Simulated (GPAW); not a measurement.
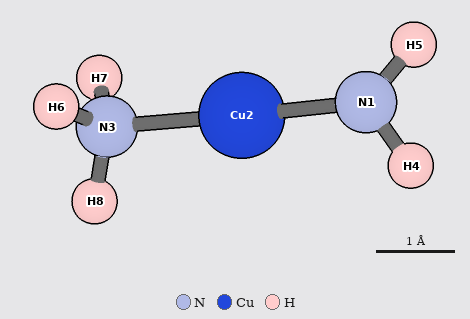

Figure 1. The input geometry (ball-and-stick view, seen at a tilt; atoms are numbered from 1 in the order of the input). Sticks mark near contacts.

# Run report: CuN2H5, property calculation

System: CuN2H5, SMILES [NH2][Cu-][NH3+].
Method: LDA (PW92)/real-space grid, RKS, scalar-relativistic datasets (GPAW 26.7.0).

The geometry comes from this level: GFN2-xTB.

## Input (sp.py)
```python
import numpy as np
from ase.io import read
from ase.units import Debye
from gpaw import GPAW

atoms = read('molecule.xyz')
atoms.center(vacuum=4.5)

dft = GPAW(mode='fd',
           h=0.2,
           xc='LDA',
           occupations={'name': 'fermi-dirac', 'width': 0.02},
           maxiter=100,
           txt='-')
atoms.calc = dft

energy = atoms.get_potential_energy()
print(f'Energy = {energy:.5f} eV')
forces = atoms.get_forces()
print('Forces (eV/Ang)')
for symbol, f in zip(atoms.symbols, forces):
    print(f'{symbol:2} {f[0]:9.4f} {f[1]:9.4f} {f[2]:9.4f}')
dipole = atoms.get_dipole_moment() / Debye
print(f'Dipole                  {np.linalg.norm(dipole):.3f} D')
homo, lumo = dft.get_homo_lumo()
print(f'HOMO = {homo:.3f} eV')
print(f'LUMO: {lumo:.3f} eV')
print(f'Gap = {lumo - homo:.3f} eV')
```

## File molecule.xyz
```
8

N     -0.245220     1.458420    -1.414670
Cu    -0.024760     0.185820    -0.187680
N      0.312380    -1.194200     1.036670
H     -1.052900     1.432080    -2.021620
H     -0.109680     2.425820    -1.154070
H      1.155580    -1.681130     0.739700
H      0.445170    -0.794590     1.963140
H     -0.480570    -1.832230     1.038530
```

Machine: 1 thread of Intel Xeon @ 2.50GHz (Skylake/Cascade Lake), 189 GiB of memory available, shared host.

Launched with:
```bash
python3 sp.py
```

## Output
```
__  _  _
 | _ |_)|_||  |
 |__||  | ||/\| - 26.7.0

units:  Angstrom and eV
cores:  1
OpenMP: False

Versions:
  Python: 3.12.14
  ASE:    3.29.0
  Numpy:  2.5.5
  Scipy:  1.18.1
  Libxc:  7.0.0

Input parameters:
  mode=FD(),
  h=0.2,
  maxiter=100,
  occupations=Occupations(name='fermi-dirac', width=0.02),
  xc=XC(name='LDA')

Diagonalizing LCAO Hamiltonian
Converting LCAO to fd mode
         .---------------------------.
        /|                           |
       / |                           |
      /  |                           |
     /   |                           |
    /    |                           |
   /     |                           |
  /      |                           |
 *       |                           |
 |       |                           |
 |       |         H                 |
 |       |                           |
 |       |      H  NuH               |
 |       |         N                 |
 |       |       H                   |
 |       |                           |
 |       .---------------------------.
 |      /                           /
 |     /                           /
 |    /                           /
 |   /                           /
 |  /                           /
 | /                           /
 |/                           /
 *---------------------------*

Atoms  # Å, Bohr magnetons
|   | symbol |        x |        y |        z |    initial magnetic moments |
|---|--------|----------|----------|----------|-----------------------------|
| 0 |      N | 5.307680 | 7.790650 | 5.106950 | ( 0.0000,  0.0000,  0.0000) |
| 1 |     Cu | 5.528140 | 6.518050 | 6.333940 | ( 0.0000,  0.0000,  0.0000) |
| 2 |      N | 5.865280 | 5.138030 | 7.558290 | ( 0.0000,  0.0000,  0.0000) |
| 3 |      H | 4.500000 | 7.764310 | 4.500000 | ( 0.0000,  0.0000,  0.0000) |
| 4 |      H | 5.443220 | 8.758050 | 5.367550 | ( 0.0000,  0.0000,  0.0000) |
| 5 |      H | 6.708480 | 4.651100 | 7.261320 | ( 0.0000,  0.0000,  0.0000) |
| 6 |      H | 5.998070 | 5.537640 | 8.484760 | ( 0.0000,  0.0000,  0.0000) |
| 7 |      H | 5.072330 | 4.500000 | 7.560150 | ( 0.0000,  0.0000,  0.0000) |

Unit cell  # Å
| periodic |         x |         y |         z |   lengths |    angles |
|----------|-----------|-----------|-----------|-----------|-----------|
|       no | 11.208480 |  0.000000 |  0.000000 | 11.208480 | 90.000000 |
|       no |  0.000000 | 13.258050 |  0.000000 | 13.258050 | 90.000000 |
|       no |  0.000000 |  0.000000 | 12.984760 | 12.984760 | 90.000000 |

Number of symmetries: 1
Symmetry operations  # r_c * U_cc + t_c -> r_c
|   | kind |            matrix            |
|---|------|------------------------------|
| 0 |  E   |  1, 0, 0,  0, 1, 0,  0, 0, 1 |

BZ-sampling:
  Number of BZ points: 1
  Number of IBZ points: 1

  Monkhorst-Pack size: [1, 1, 1]
  Monkhorst-Pack shift: [0, 0, 0]

K-points  # in reciprocal-cell coordinates
|   |                                coordinates |     weight |
|---|--------------------------------------------|------------|
| 0 | (  0.00000000,   0.00000000,   0.00000000) | 1.00000000 |

Uniform wave function grid shape: (np.int64(55), np.int64(67), np.int64(63))
Spin-components: 1 (collinear spins)
Bands:           20
Projectors:      31
Spin-degeneracy: 2
Datatype:        float64

  Storage: CPU
  Wave functions: 37_144_800 bytes (37_144_800 per core)

Parallelization:
  kpt:    1
  domain: 1
  band:   1

Density:
  Valence electrons: 26.0
  Components: 1
  Grid points: [56 68 64]
  Charge: 0.0  # |e|

Potential:
  Grid points: [56 68 64]

species:
  N:
    name:    Nitrogen
    Z:       7.0
    valence: 5
    core:    2
    charge:  0.0  # [|e|]
    file:    N.LDA.gz
    compensation charges:
      type: gauss
      rc: 0.18  # [Å]
      lmax: 2
    cutoffs:
      filter: 1.11  # [Å]
      core: 0.96  # [Å]
    projectors
    | kind |    occ | energy [eV] | rcut [Å] |
    |------|--------|-------------|----------|
    |   2s |  2.000 |     -18.420 |    0.603 |
    |   2p |  3.000 |      -7.237 |    0.529 |
    |    s |        |       8.791 |    0.603 |
    |    p |        |      19.974 |    0.529 |
    |    d |        |       0.000 |    0.577 |

    Using partial waves for N as LCAO basis

  Cu:
    name:    Copper
    Z:       29.0
    valence: 11
    core:    18
    charge:  0.0  # [|e|]
    file:    Cu.LDA.gz
    compensation charges:
      type: gauss
      rc: 0.33  # [Å]
      lmax: 2
    cutoffs:
      filter: 2.06  # [Å]
      core: 2.43  # [Å]
    projectors
    | kind |    occ | energy [eV] | rcut [Å] |
    |------|--------|-------------|----------|
    |   4s |  1.000 |      -4.857 |    1.164 |
    |   4p |  0.000 |      -0.783 |    1.164 |
    |   3d | 10.000 |      -5.324 |    1.058 |
    |    s |        |      22.354 |    1.164 |
    |    p |        |      26.429 |    1.164 |
    |    d |        |      21.887 |    1.058 |

    Using partial waves for Cu as LCAO basis

  H:
    name:    Hydrogen
    Z:       1.0
    valence: 1
    core:    0
    charge:  0.0  # [|e|]
    file:    H.LDA.gz
    compensation charges:
      type: gauss
      rc: 0.15  # [Å]
      lmax: 2
    cutoffs:
      filter: 0.85  # [Å]
      core: 0.53  # [Å]
    projectors
    | kind |    occ | energy [eV] | rcut [Å] |
    |------|--------|-------------|----------|
    |   1s |  1.000 |      -6.353 |    0.476 |
    |    s |        |      20.858 |    0.476 |
    |    p |        |       0.000 |    0.476 |

    Using partial waves for H as LCAO basis

Reference energy: -47953.490726  # eV

eigensolver:
  PPCG
  Converge bands: occupied
  niter=2

density mixing:
  MSR1-Mixer
  Pratt-step length: 0.05
  Maximum mixing coefficient: 0.75
  Old densities: 10
  SVD Regularization: 0.005
  Good broyden scale: 1.0
  Trust region scale: 1.0
  Backstep threshold: 4.0
  History deletion threshold: 6.0
  Fourier metric: weight=20.0, sigma=0.015

occupation numbers:
  Fermi-Dirac:
    width: 0.0200  # eV

FastPoissonSolver using
    Stencil: 6*3+1=19 point O(h^6) finite-difference Laplacian
    FFT axes: []
    FST axes: [np.int64(0), np.int64(2), np.int64(1)]

xc functional:
  name: None
interpolation: tri-quintic # 5. degree polynomial

Initialization done in: 5.874 s

convergence criteria:
- Maximum [total energy] change in last 3 cyles: 0.0005 eV / valence electron
- Maximum integral of absolute [dens]ity change: 0.0001 electrons / valence electron
- Maximum integral of absolute [eigenst]ate change: 4e-08 eV^2 / valence electron
maximum number of iterations: 100

SCF iterations
|iter     |     time |      energy | eigst |  dens |
|---------|----------|-------------|-------|-------|
|iter:   1| 00:00:09 |  -47.499913 | +1.19 |       |
|iter:   2| 00:00:13 |  -45.864213 | -0.00 | -0.70 |
|iter:   3| 00:00:17 |  -40.617201 | +0.42 | -0.75 |
|iter:   4| 00:00:20 |  -40.562009 | -0.16 | -1.18 |
|iter:   5| 00:00:24 |  -40.448076 | -0.78 | -1.43 |
|iter:   6| 00:00:28 |  -40.415167 | -1.42 | -1.58 |
|iter:   7| 00:00:31 |  -40.414605 | -2.41 | -2.45 |
|iter:   8| 00:00:35 |  -40.414614c| -3.17 | -2.71 |
|iter:   9| 00:00:39 |  -40.414628c| -3.92 | -3.23 |
|iter:  10| 00:00:43 |  -40.414631c| -4.74 | -3.82 |
|iter:  11| 00:00:46 |  -40.414632c| -5.34 | -4.16c|
|iter:  12| 00:00:50 |  -40.414632c| -5.94 | -4.79c|
|iter:  13| 00:00:54 |  -40.414632c| -6.52 | -4.98c|
|iter:  14| 00:00:57 |  -40.414632c| -7.08 | -5.37c|
|iter:  15| 00:00:59 |  -40.414632c| -7.46c| -5.74c|

Converged in 15 steps
SCF loop duration: 53.557 s (3.570 s/step)
Energy contributions relative to reference atoms: (reference = -47953.490726)

Energy contributions:
  Kinetic:          30.236661
  Coulomb:         -37.483395
  Zero:              1.236797
  External:          0.000000
  Xc:              -34.404694
  Entropy:          -0.000000
  Spinorbit:         0.000000
  ----------------------------
  Free energy:     -40.414632
  Extrapolated:    -40.414632

dipole moment: (0.113390, -0.863166, 0.873585)  # |e|*Ang

Fermi level: -3.287
Eigenvalues  # (at kpt = [0.000, 0.000, 0.000])
| band index |      eig [eV] | occ [0-2] |
|------------|---------------|-----------|
|          0 |       -23.157 |     2.000 |
|        ... |               |           |
|          5 |        -9.953 |     2.000 |
|          6 |        -7.830 |     2.000 |
|          7 |        -5.959 |     2.000 |
|          8 |        -5.357 |     2.000 |
|          9 |        -5.276 |     2.000 |
|         10 |        -5.272 |     2.000 |
|         11 |        -5.048 |     2.000 |
|         12 |        -3.867 |     2.000 |
|         13 |        -1.466 |     0.000 |
|         14 |        -0.205 |     0.000 |
|         15 |        -0.033 |     0.000 |
|         16 |         0.078 |     0.000 |
|         17 |         0.725 |     0.000 |
|         18 |         0.855 |     0.000 |
|         19 |         1.136 |     0.000 |

Gap: 2.402 eV
Transition (v -> c):
  (s=0, k=0, n=12, [0.00, 0.00, 0.00]) -> (s=0, k=0, n=13, [0.00, 0.00, 0.00])
No difference between direct/indirect transitions
vacuum-level: 0.000  # V
Energy = -40.41463 eV

Forces  # eV/Ang
|        x |        y |        z |
|----------|----------|----------|
|  0.39406 | -0.49477 |  0.01284 |  # N    0
| -0.07804 |  0.23093 | -0.21886 |  # Cu   1
| -0.28076 |  0.40907 | -0.74824 |  # N    2
| -0.39264 | -0.17682 | -0.20814 |  # H    3
|  0.14483 |  0.36631 |  0.24442 |  # H    4
|  0.22618 | -0.27237 |  0.04219 |  # H    5
|  0.03253 | -0.00766 |  0.29065 |  # H    6
| -0.15759 | -0.24111 |  0.12038 |  # H    7

Force computation time: 0.157  # s
Forces (eV/Ang)
N     0.3941   -0.4948    0.0128
Cu   -0.0780    0.2309   -0.2189
N    -0.2808    0.4091   -0.7482
H    -0.3926   -0.1768   -0.2081
H     0.1448    0.3663    0.2444
H     0.2262   -0.2724    0.0422
H     0.0325   -0.0077    0.2907
H    -0.1576   -0.2411    0.1204
Dipole                  5.924 D
HOMO = -3.867 eV
LUMO: -1.466 eV
Gap = 2.402 eV
```

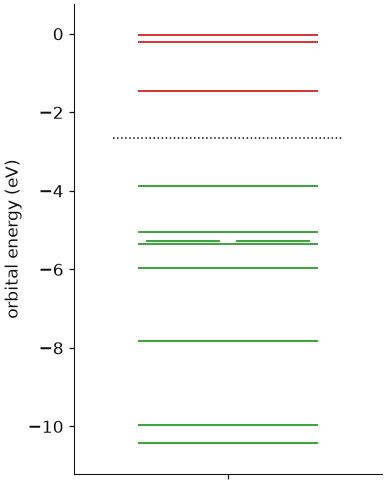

Figure 2. Orbital energies near the frontier; the dotted line parts filled from empty levels, and levels within 0.02 eV of each other stand side by side. Highest filled −3.87 eV, lowest empty −1.47 eV, 2.40 eV apart.

## Key numbers

- outcome: converged
- energy relative to the program's reference atoms: −40.4146 eV
- largest force: 0.898 eV/Å
- HOMO: −3.87 eV
- LUMO: −1.47 eV
- dipole moment: 5.92 D
- wall time: 61 s
- peak memory: 0.71 GiB
